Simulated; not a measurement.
# Transmission past a defect: (4,0) C nanotube, Mn in place of one C, part 3 of 4

Wanted: the relaxed defect and the transmission past it, beside the channels of the perfect wire.

DFT PBE, plane waves, PAW; relaxation of a wire's period (the session's first sound run).

So far, conductance of the lead as this run defines it (G₀): step 3 (the wire at its relaxed period) 3.00.

### 4. Relaxing the junction

This step: DFT PBE, plane waves, PAW; relaxation of a junction in a wire, ends held.

System of this step: (4,0) C nanotube, Mn in place of one C. The cell holds 112 atoms: 111 C and 1 Mn. Cell: a = 9.932 Å, b = 9.932 Å, c = 29.514 Å, α = 90.0°, β = 90.0°, γ = 90.0°. Regions: held atoms, 64 atoms (64 C); free atoms, 48 atoms (47 C and 1 Mn). Vacuum lies along a and b. The structure's axis is c.

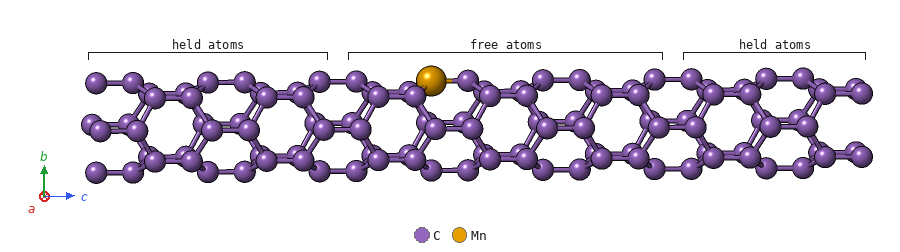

The cell of this step (carbon purple, manganese orange).

48 atoms at the defect are free to relax, while 64 stay where the perfect wire has them, so that the ends still repeat as a lead.

input.yaml

```yaml
crystal:
  lattice:
    - [9.932, 0.0, 0.0]
    - [0.0, 9.932, 0.0]
    - [0.0, 0.0, 29.5143867561]
  atoms:
    - { symbol: C, position: [0.330192767, 0.499977252, 0.000295283] }
    - { symbol: C, position: [0.499977252, 0.669761737, 0.000295283] }
    - { symbol: C, position: [0.499977252, 0.330192767, 0.000295283] }
    - { symbol: C, position: [0.669761737, 0.499977252, 0.000295283] }
    - { symbol: C, position: [0.330192767, 0.499977252, 0.047323765] }
    - { symbol: C, position: [0.499977252, 0.669761737, 0.047323765] }
    - { symbol: C, position: [0.499977252, 0.330192767, 0.047323765] }
    - { symbol: C, position: [0.669761737, 0.499977252, 0.047323765] }
    - { symbol: C, position: [0.379906113, 0.62004839, 0.071729675] }
    - { symbol: C, position: [0.379906113, 0.379906113, 0.071729675] }
    - { symbol: C, position: [0.62004839, 0.62004839, 0.071729675] }
    - { symbol: C, position: [0.62004839, 0.379906113, 0.071729675] }
    - { symbol: C, position: [0.379906113, 0.62004839, 0.118746516] }
    - { symbol: C, position: [0.379906113, 0.379906113, 0.118746516] }
    - { symbol: C, position: [0.62004839, 0.62004839, 0.118746516] }
    - { symbol: C, position: [0.62004839, 0.379906113, 0.118746516] }
    - { symbol: C, position: [0.330192767, 0.499977252, 0.143152426] }
    - { symbol: C, position: [0.499977252, 0.669761737, 0.143152426] }
    - { symbol: C, position: [0.499977252, 0.330192767, 0.143152426] }
    - { symbol: C, position: [0.669761737, 0.499977252, 0.143152426] }
    - { symbol: C, position: [0.330192767, 0.499977252, 0.190180908] }
    - { symbol: C, position: [0.499977252, 0.669761737, 0.190180908] }
    - { symbol: C, position: [0.499977252, 0.330192767, 0.190180908] }
    - { symbol: C, position: [0.669761737, 0.499977252, 0.190180908] }
    - { symbol: C, position: [0.379906113, 0.62004839, 0.214586817] }
    - { symbol: C, position: [0.379906113, 0.379906113, 0.214586817] }
    - { symbol: C, position: [0.62004839, 0.62004839, 0.214586817] }
    - { symbol: C, position: [0.62004839, 0.379906113, 0.214586817] }
    - { symbol: C, position: [0.379906113, 0.62004839, 0.261603659] }
    - { symbol: C, position: [0.379906113, 0.379906113, 0.261603659] }
[... 76 atom lines left out ...]
    - { symbol: C, position: [0.62004839, 0.62004839, 0.928872532] }
    - { symbol: C, position: [0.62004839, 0.379906113, 0.928872532] }
    - { symbol: C, position: [0.379906113, 0.62004839, 0.975889373] }
    - { symbol: C, position: [0.379906113, 0.379906113, 0.975889373] }
    - { symbol: C, position: [0.62004839, 0.62004839, 0.975889373] }
    - { symbol: C, position: [0.62004839, 0.379906113, 0.975889373] }
magnetization:
  spin_polarized: true
kpoints:
  mp_grid: { grid: [1, 1, 1] }
scf:
  occupations: { method: fermi_dirac, width: 0.1 }
hamiltonian:
  xc: pbe
relax:
  constraints:
    - { sites: [0, 1, 2, 3, 4, 5, 6, 7, 8, 9, 10, 11, 12, 13, 14, 15, 16, 17, 18, 19, 20, 21, 22, 23, 24, 25, 26, 27, 28, 29, 30, 31, 80, 81, 82, 83, 84, 85, 86, 87, 88, 89, 90, 91, 92, 93, 94, 95, 96, 97, 98, 99, 100, 101, 102, 103, 104, 105, 106, 107, 108, 109, 110, 111] }
  f_tol: 0.04
  max_steps: 35
```

Started as:

```bash
$ dft run input.yaml --threads 16 --pin off --max-ram 61440MiB --backend cuda --events-out ev --progress --plain --runs-dir out --max-vram 78GiB
```

Numbers of over 12 decimals in the logs are rounded to 6 here.

The log of the run:

```text
[...]
GPU FFT provider: cuFFT
GPU libraries: cuBLAS 13.8.1, cuFFT 12.4.0, cuSOLVER 12.3.2
[...]
Crystal: 112 atoms, lattice volume = 2911.436 Å³
Basis set: ecut = 420 eV, 56911 PW (Γ), exchange–correlation on 144×144×400 points (8 copies of the dense FFT grid, shifted against one another)
Bands: 344, of which v1, the nominal top of the filled ones, is band 230 counted from 1 (229 counted from 0)
Symmetry: 2 space group operations
[...]
k-points: 1
[...]
Starting moments: Σ|m| = 4 μB on 1 of 112 sites
[...]
GPU buffer pool allocated for 1036800 grid points (all kernels)
[...]
SCF iter   1: F=—  HF=-31715.111030 eV  |F-HF|=—  |Δ(HF+E_count)|=         —  Δρ=4.06e-2 (↑3.84e-2 ↓4.06e-2)  dr2=1.60e2  dr2_m=5.44e0  M=1.957 μB ∫|m|=2.585 μB  β_m=0.30  ethr=3.10e-3  ⟨swp⟩=6.5  Hψ=3344  notcnv=0  defer=111
[...]
spin=Collinear: LDOS preconditioning applied to the charge; magnetization (m = ρ↑ − ρ↓) channel mixes plain (no charge-response kernel on spin).
SCF iter   2: F=—  HF=-31677.242743 eV  |F-HF|=—  |Δ(HF+E_count)|=    3.79e1  Δρ=2.64e-2 (↑2.44e-2 ↓2.64e-2)  dr2=5.73e1  dr2_m=3.29e0  M=1.955 μB ∫|m|=2.497 μB  β_m=0.30  ethr=3.10e-3  ⟨swp⟩=3.0  Hψ=1325  notcnv=0  defer=181
[...]
SCF iter   7: F=—  HF=-31658.834824 eV  |F-HF|=—  |Δ(HF+E_count)|=   5.53e-2  Δρ=3.51e-3 (↑3.46e-3 ↓3.51e-3)  dr2=3.10e-3  dr2_m=3.24e-1  M=1.642 μB ∫|m|=2.213 μB  β_m=0.30  ethr=3.29e-6  ⟨swp⟩=2.0  Hψ=1155  notcnv=0  defer=182
[...]
spin-set hold released at iteration 7 (site moments contracting): the magnetisation degrees of freedom join the quasi-Newton model from the next iteration; the mixer history was flushed
SCF iter   8: F=—  HF=-31658.866279 eV  |F-HF|=—  |Δ(HF+E_count)|=   3.15e-2  Δρ=2.81e-3 (↑2.80e-3 ↓2.81e-3)  dr2=2.31e-3  dr2_m=2.10e-1  M=1.601 μB ∫|m|=2.177 μB  β_m=0.54  ethr=6.75e-7  ⟨swp⟩=3.0  Hψ=1130  notcnv=0  defer=182
[...]
SCF iter  14: F=-31658.927450 eV  HF=-31658.927449 eV  |F-HF|=3.44e-7  |Δ(HF+E_count)|=   1.67e-6  Δρ=4.23e-6 (↑4.23e-6 ↓3.89e-6)  dr2=1.89e-7  dr2_m=4.20e-7  M=1.376 μB ∫|m|=1.923 μB  ethr=1.79e-9  ⟨swp⟩=3.0  Hψ=1608  notcnv=0
SCF 1 converged in 14 iterations: F = -31658.927450 eV  dr2 = 1.89e-7
[...]
relax step   1: F+E_penalty+E_count = -31658.92744969 eV  Δ(F+E_penalty+E_count) = +0.000e0 eV  max|allowed force component| = 2.218e1 eV/Å  Δτ_max = 0.0000 Å  (14 SCF iters, dr2 threshold 4.00e-5 eV, accepted)
[...]
GPU FFT provider: cuFFT
GPU libraries: cuBLAS 13.8.1, cuFFT 12.4.0, cuSOLVER 12.3.2
[...]
Starting moments: Σ|m| = 4 μB on 1 of 112 sites; this step starts from the density that it was given
[...]
GPU buffer pool allocated for 1036800 grid points (all kernels)
[...]
SCF iter  10: F=-31664.187748 eV  HF=-31664.187751 eV  |F-HF|=2.93e-6  |Δ(HF+E_count)|=   1.34e-5  Δρ=1.06e-5 (↑9.39e-6 ↓1.06e-5)  dr2=6.28e-6  dr2_m=1.86e-6  M=1.767 μB ∫|m|=2.423 μB  ethr=4.46e-9  ⟨swp⟩=1.0  Hψ=1676  notcnv=0
SCF 2 converged in 10 iterations: F = -31664.187748 eV  dr2 = 6.28e-6
[...]
relax step   2: F+E_penalty+E_count = -31664.18774846 eV  Δ(F+E_penalty+E_count) = -5.260e0 eV  max|allowed force component| = 1.069e1 eV/Å  Δτ_max = 0.1473 Å  (10 SCF iters, dr2 threshold 1.00e-4 eV, accepted)
[...]
GPU FFT provider: cuFFT
GPU libraries: cuBLAS 13.8.1, cuFFT 12.4.0, cuSOLVER 12.3.2
[...]
GPU buffer pool allocated for 1036800 grid points (all kernels)
[...]
SCF iter   9: F=-31667.056872 eV  HF=-31667.056875 eV  |F-HF|=2.77e-6  |Δ(HF+E_count)|=   1.55e-5  Δρ=1.72e-5 (↑1.19e-5 ↓1.72e-5)  dr2=1.04e-5  dr2_m=3.23e-6  M=2.139 μB ∫|m|=3.164 μB  ethr=2.18e-8  ⟨swp⟩=2.0  Hψ=1788  notcnv=0
SCF 3 converged in 9 iterations: F = -31667.056872 eV  dr2 = 1.04e-5
[...]
relax step   3: F+E_penalty+E_count = -31667.05687238 eV  Δ(F+E_penalty+E_count) = -2.869e0 eV  max|allowed force component| = 3.815e0 eV/Å  Δτ_max = 0.1992 Å  (9 SCF iters, dr2 threshold 1.00e-4 eV, accepted)
[...]
relax step   4: F+E_penalty+E_count = -31667.83659312 eV  Δ(F+E_penalty+E_count) = -7.797e-1 eV  max|allowed force component| = 3.207e0 eV/Å  Δτ_max = 0.2000 Å  (17 SCF iters, dr2 threshold 1.00e-4 eV, accepted)
[...]
relax step   5: F+E_penalty+E_count = -31668.32546689 eV  Δ(F+E_penalty+E_count) = -4.889e-1 eV  max|allowed force component| = 7.835e-1 eV/Å  Δτ_max = 0.1996 Å  (15 SCF iters, dr2 threshold 1.00e-4 eV, accepted)
[...]
relax step   6: F+E_penalty+E_count = -31668.30742334 eV  Δ(F+E_penalty+E_count) = +1.804e-2 eV  max|allowed force component| = 1.161e0 eV/Å  Δτ_max = 0.2000 Å  (16 SCF iters, dr2 threshold 3.84e-5 eV, rejected (line search))
[...]
relax step   7: F+E_penalty+E_count = -31668.46714055 eV  Δ(F+E_penalty+E_count) = -1.417e-1 eV  max|allowed force component| = 2.387e-1 eV/Å  Δτ_max = 0.1000 Å  (22 SCF iters, accepted)
[...]
relax step   8: F+E_penalty+E_count = -31668.41592910 eV  Δ(F+E_penalty+E_count) = +5.121e-2 eV  max|allowed force component| = 9.095e-1 eV/Å  Δτ_max = 0.0572 Å  (14 SCF iters, dr2 threshold 3.56e-6 eV, rejected (line search))
[...]
GPU FFT provider: cuFFT
GPU libraries: cuBLAS 13.8.1, cuFFT 12.4.0, cuSOLVER 12.3.2
[...]
GPU buffer pool allocated for 1036800 grid points (all kernels)
[...]
SCF iter   1: F=—  HF=-31668.492458 eV  |F-HF|=—  |Δ(HF+E_count)|=         —  Δρ=8.44e-4 (↑8.28e-4 ↓8.44e-4)  dr2=6.26e-2  dr2_m=1.61e-3  M=1.913 μB ∫|m|=3.918 μB  β_m=0.30  ethr=1.15e-4  ⟨swp⟩=2.0  Hψ=1311  notcnv=0  defer=175
[...]
SCF iter  21: F=-31668.477531 eV  HF=-31668.477531 eV  |F-HF|=2.27e-8  |Δ(HF+E_count)|=   5.85e-9  Δρ=4.34e-7 (↑3.21e-7 ↓4.34e-7)  dr2=2.65e-8  dr2_m=1.83e-9  M=1.913 μB ∫|m|=3.903 μB  ethr=2.18e-11  ⟨swp⟩=3.0  Hψ=1284  notcnv=0
SCF 9 converged in 21 iterations: F = -31668.477531 eV  dr2 = 2.65e-8
relax step   9: F+E_penalty+E_count = -31668.47753057 eV  Δ(F+E_penalty+E_count) = -1.039e-2 eV  max|allowed force component| = 2.940e-2 eV/Å  Δτ_max = 0.0182 Å  (21 SCF iters, accepted)
SCF converged after 21 iterations
Magnetization: 1.9127 μB (230.4564 up, 228.5436 down)
Absolute magnetization: 3.9036 μB (∫|ρ↑−ρ↓|, with the PAW one-centre terms)
[...]
Per-site moments (μB) at R_I (Å): [(-0.000187265, 0.572557), (-0.00424409, 0.572557), (-0.000929176, 0.572557), (-0.000187265, 0.572557), (-0.000547296, 0.572557), (0.00505017, 0.572557), (-0.000238796, 0.572557), (-0.000547296, 0.572557), (-0.00120894, 0.572415), (0.000988765, 0.572415), (-0.00120894, 0.572415), (0.000988765, 0.572415), (0.000264421, 0.572415), (-0.00114942, 0.572415), (0.000264421, 0.572415), (-0.0 [...]
Free energy (F): -31668.477531 eV
[...]
Internal energy: -31668.003485 eV  (E = F + TS)
E sigma→0 (E₀):  -31668.240508 eV
Entropy (-TS):   -0.474046 eV (-4.233 meV/atom)
Fermi energy:    -1.535489 eV
[...]
--- Forces (eV/Å), atoms counted from 1 ---
  atom   1  C      0.00877416    -0.00034344    -0.03760858
  atom   2  C      0.00000000    -0.02243247    -0.08630946
  atom   3  C      0.00000000     0.03103649    -0.07561844
  atom   4  C     -0.00877416    -0.00034344    -0.03760858
  atom   5  C      0.02525086     0.00457505     0.03362993
  atom   6  C      0.00000000    -0.05044591     0.08091657
  atom   7  C      0.00000000     0.03912024     0.06859310
  atom   8  C     -0.02525086     0.00457505     0.03362993
  atom   9  C      0.01614785    -0.02179462    -0.06401938
  atom  10  C      0.00996618     0.02549651    -0.05373596
  atom  11  C     -0.01614785    -0.02179462    -0.06401938
  atom  12  C     -0.00996618     0.02549651    -0.05373596
  atom  13  C      0.01800003    -0.02934781     0.06078952
  atom  14  C      0.00254360     0.03686397     0.05057863
  atom  15  C     -0.01800003    -0.02934781     0.06078952
  atom  16  C     -0.00254360     0.03686397     0.05057863
  atom  17  C      0.02135277     0.00790727    -0.00648317
  atom  18  C      0.00000000    -0.02295179    -0.03708152
  atom  19  C      0.00000000     0.01586392     0.00276412
  atom  20  C     -0.02135277     0.00790727    -0.00648317
  atom  21  C     -0.00583404     0.02979322     0.03409373
  atom  22  C      0.00000000     0.01357394     0.01071243
  atom  23  C      0.00000000    -0.05423362    -0.01529932
  atom  24  C      0.00583404     0.02979322     0.03409373
  atom  25  C      0.02113106    -0.00836430    -0.02014756
  atom  26  C      0.01008103    -0.02254927     0.05569736
  atom  27  C     -0.02113106    -0.00836430    -0.02014756
  atom  28  C     -0.01008103    -0.02254927     0.05569736
  atom  29  C     -0.02970719     0.14413613    -0.16308512
  atom  30  C      0.02502542    -0.14250277    -0.20859764
  atom  31  C      0.02970719     0.14413613    -0.16308512
  atom  32  C     -0.02502542    -0.14250277    -0.20859764
  atom  33  C     -0.00645737    -0.00353347    -0.00292623
  atom  34  C      0.00000000    -0.00449912     0.02939505
  atom  35  C      0.00000000     0.00419558     0.00004446
  atom  36  C      0.00645737    -0.00353347    -0.00292623
  atom  37  C     -0.00482655    -0.00689473    -0.00701862
  atom  38  C      0.00000000     0.00862227     0.01377317
  atom  39  C      0.00000000    -0.00462703     0.00780987
  atom  40  C      0.00482655    -0.00689473    -0.00701862
[...]
atom 101  C      0.00817454    -0.00771644     0.02701691
  atom 102  C      0.00000000    -0.02981637     0.07455593
  atom 103  C      0.00000000     0.02598825     0.08652643
  atom 104  C     -0.00817454    -0.00771644     0.02701691
  atom 105  C      0.00591793    -0.01571123    -0.05601173
  atom 106  C      0.01672315     0.02089824    -0.05870080
  atom 107  C     -0.00591793    -0.01571123    -0.05601173
  atom 108  C     -0.01672315     0.02089824    -0.05870080
  atom 109  C      0.01748882    -0.02870138     0.05590209
  atom 110  C      0.01393514     0.02461284     0.05323429
  atom 111  C     -0.01748882    -0.02870138     0.05590209
  atom 112  C     -0.01393514     0.02461284     0.05323429
  max |Σ_I F_I| component: 6.81e-5 eV/Å
--- Relaxed structure (9 steps of the walk, 7 accepted, 0 SCFs on fresh bases) ---
  F+E_penalty+E_count = -31668.47753057 eV   max|allowed force component| = 2.940e-2 eV/Å
  atoms:
    - { symbol: C, position: [0.33019276675, 0.499977, 0.000295283] }
    - { symbol: C, position: [0.499977, 0.669761737, 0.000295283] }
    - { symbol: C, position: [0.499977, 0.330192767, 0.000295283] }
    - { symbol: C, position: [0.66976173675, 0.499977, 0.000295283] }
    - { symbol: C, position: [0.33019276675, 0.499977, 0.047323765] }
    - { symbol: C, position: [0.499977, 0.669761737, 0.047323765] }
    - { symbol: C, position: [0.499977, 0.330192767, 0.047323765] }
    - { symbol: C, position: [0.66976173675, 0.499977, 0.047323765] }
    - { symbol: C, position: [0.37990611325, 0.62004839, 0.071730] }
    - { symbol: C, position: [0.37990611325, 0.379906113, 0.071730] }
    - { symbol: C, position: [0.62004839025, 0.62004839, 0.071730] }
    - { symbol: C, position: [0.62004839025, 0.379906113, 0.071730] }
    - { symbol: C, position: [0.37990611325, 0.62004839, 0.118747] }
    - { symbol: C, position: [0.37990611325, 0.379906113, 0.118747] }
    - { symbol: C, position: [0.62004839025, 0.62004839, 0.118747] }
    - { symbol: C, position: [0.62004839025, 0.379906113, 0.118747] }
    - { symbol: C, position: [0.33019276675, 0.499977, 0.143152426] }
    - { symbol: C, position: [0.499977, 0.669761737, 0.143152426] }
    - { symbol: C, position: [0.499977, 0.330192767, 0.143152426] }
    - { symbol: C, position: [0.66976173675, 0.499977, 0.143152426] }
    - { symbol: C, position: [0.33019276675, 0.499977, 0.190181] }
    - { symbol: C, position: [0.499977, 0.669761737, 0.190181] }
    - { symbol: C, position: [0.499977, 0.330192767, 0.190181] }
    - { symbol: C, position: [0.66976173675, 0.499977, 0.190181] }
    - { symbol: C, position: [0.37990611325, 0.62004839, 0.214587] }
    - { symbol: C, position: [0.37990611325, 0.379906113, 0.214587] }
    - { symbol: C, position: [0.62004839025, 0.62004839, 0.214587] }
    - { symbol: C, position: [0.62004839025, 0.379906113, 0.214587] }
    - { symbol: C, position: [0.37990611325, 0.62004839, 0.261604] }
    - { symbol: C, position: [0.37990611325, 0.379906113, 0.261604] }
    - { symbol: C, position: [0.62004839025, 0.62004839, 0.261604] }
    - { symbol: C, position: [0.62004839025, 0.379906113, 0.261604] }
    - { symbol: C, position: [0.330978, 0.499996, 0.285690] }
    - { symbol: C, position: [0.499977, 0.670995, 0.285857] }
    - { symbol: C, position: [0.499977, 0.330168, 0.286066] }
    - { symbol: C, position: [0.668976, 0.499996, 0.285690] }
    - { symbol: C, position: [0.330267, 0.499503, 0.332527] }
    - { symbol: C, position: [0.499977, 0.674711, 0.332970] }
    - { symbol: C, position: [0.499977, 0.330178, 0.333076] }
    - { symbol: C, position: [0.669688, 0.499503, 0.332527] }
[...]
- { symbol: Mn, position: [0.499977, 0.749807, 0.422868] }
[...]
- { symbol: C, position: [0.33019276675, 0.499977, 0.904467] }
    - { symbol: C, position: [0.499977, 0.669761737, 0.904467] }
    - { symbol: C, position: [0.499977, 0.330192767, 0.904467] }
    - { symbol: C, position: [0.66976173675, 0.499977, 0.904467] }
    - { symbol: C, position: [0.37990611325, 0.62004839, 0.928873] }
    - { symbol: C, position: [0.37990611325, 0.379906113, 0.928873] }
    - { symbol: C, position: [0.62004839025, 0.62004839, 0.928873] }
    - { symbol: C, position: [0.62004839025, 0.379906113, 0.928873] }
    - { symbol: C, position: [0.37990611325, 0.62004839, 0.975889] }
    - { symbol: C, position: [0.37990611325, 0.379906113, 0.975889] }
    - { symbol: C, position: [0.62004839025, 0.62004839, 0.975889] }
    - { symbol: C, position: [0.62004839025, 0.379906113, 0.975889] }
```

The job ended after 13 s (1 × NVIDIA GB200 with 16 threads of Arm Neoverse V2, shared host; peak memory 2 GiB; 37 s of CPU time).

Step by step:

```csv
step,energy less that of the first step (eV),largest force component (eV/Å)
1,0.0000,22.1784
2,-5.2603,10.6870
3,-8.1294,3.8149
4,-8.9091,3.2066
5,-9.3980,0.7835
6,-9.3800,1.1613
7,-9.5397,0.2387
8,-9.4885,0.9095
9,-9.5501,0.0294
```

Relaxation steps 6, 8 were tried and not accepted.

Forces are held to the 2 operations that the run works with; a distortion that breaks them can't arise in this run.

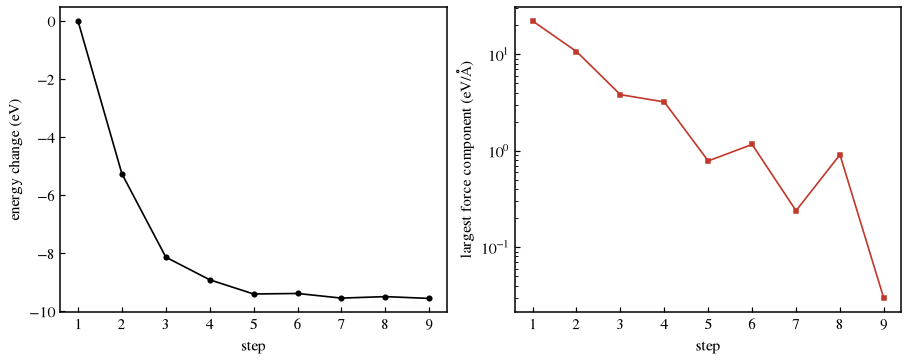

Energy and largest force along the relaxation.

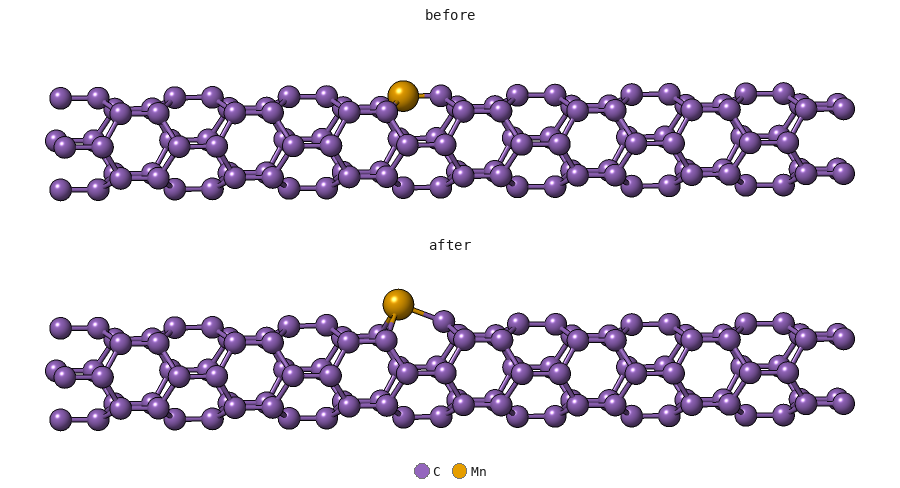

The structure before and after the relaxation, drawn at the same scale.

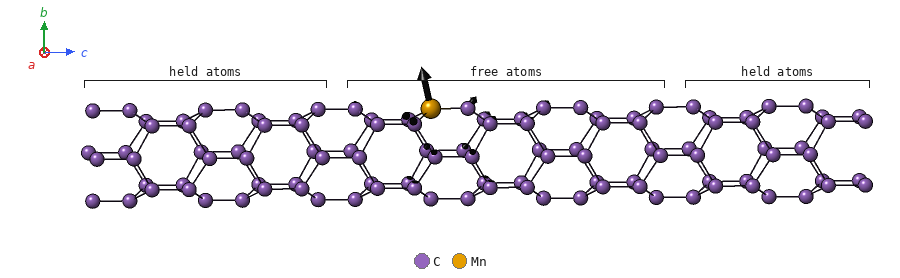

Displacements in the relaxation, exaggerated; the longest in the cell stands for 0.81 Å.

The atoms that moved most (Å):

```csv
atom,dx,dy,dz,length
Mn50,0.000,0.795,-0.177,0.814
C54,0.000,0.159,0.112,0.194
C47,0.142,0.059,-0.033,0.157
C45,-0.142,0.059,-0.033,0.157
C56,-0.075,0.061,0.012,0.098
C53,0.075,0.061,0.012,0.098
C52,-0.070,0.054,-0.004,0.088
C49,0.070,0.054,-0.004,0.088
```

This step gave:

| Item | Value |
| --- | --- |
| energy at zero smearing | -31668.2405 eV |
| total moment | 1.913 μB |
| absolute moment | 3.904 μB |

[end of part 3 of 4]

[Logs are printed without paths, hosts, clocks, repeated set-up lines and the standing remarks that a program may print on its own settings, such as how far it seeks lower states.]

[Hosts, paths, dates, database ids (printed as entryN), source tags and the programs' standing remarks are cut or masked in the printed files.]
